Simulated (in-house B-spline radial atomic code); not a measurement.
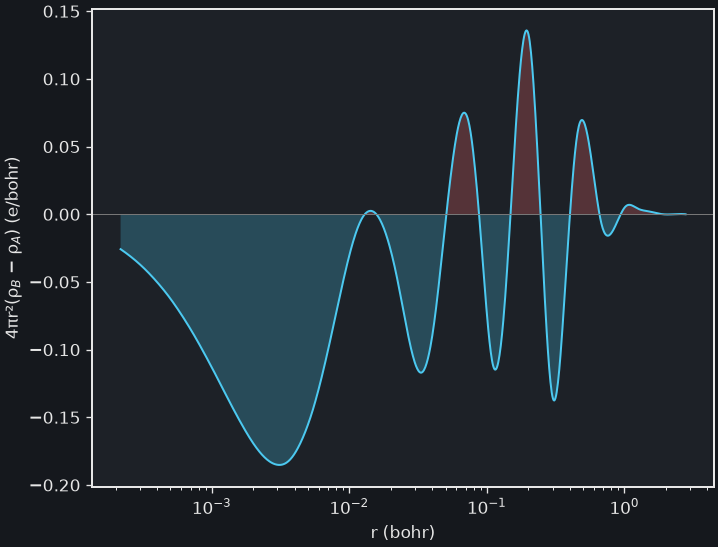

U¹⁹⁺ (Z = 92, 73 electrons) in [Xe] 4f14 5d5 (high spin) was computed by two methods: AM05; BP86. Both runs are scalar-relativistic, spin-polarised and spherical. Computed with an in-house B-spline radial code.

The plot shows the radial density of run B less that of run A; on the logarithmic r axis, areas aren't charges.

A is BP86 and B is AM05.

How do the two densities differ?

B holds 0.024 electrons more than A where the difference is positive (most at r = 0.19 bohr) and as many fewer where it is negative (most at r = 0.0031 bohr), out of 73 electrons.

Two timed runs behind this took 0.29 s of wall time each, on one thread (processor not recorded).
